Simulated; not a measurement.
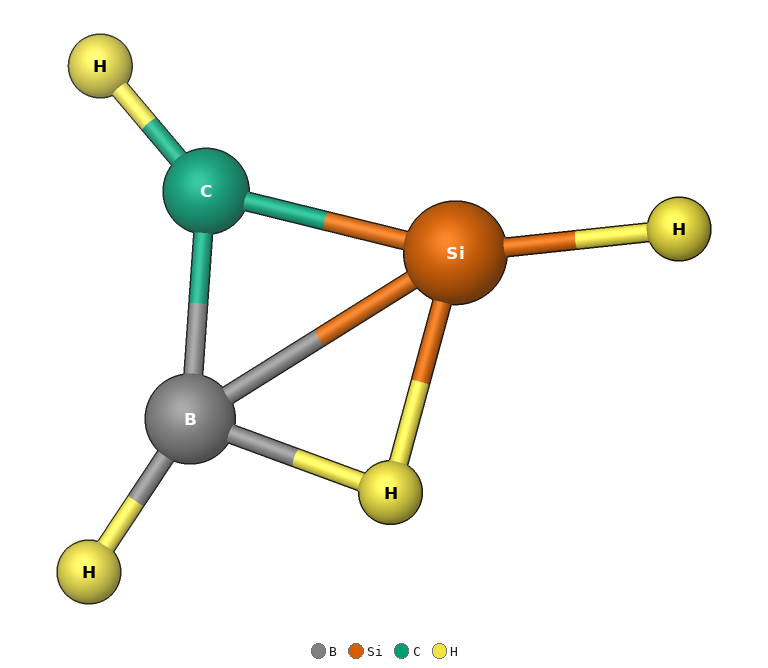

The species has charge +1 and is a spin singlet. The computed structure is the end point of a PBE0-D4/def2-TZVP optimisation. No frequency run is at hand to confirm it as a minimum. Properties computed with RKS PBE0-D4/def2-TZVPP.

> What is the HOMO energy (Kohn–Sham orbital)?

−14.56 eV.

> What is the dispersion correction?

−7.3 kJ/mol.

> What is the HOMO–LUMO gap?

6.67 eV.

Cost: the PBE0-D4/def2-TZVPP run behind this (7 atoms in its input) took 1.4 s (wall time) on 2 threads of Arm Neoverse V2. The host was shared, so the time is rough. The program was a development build.
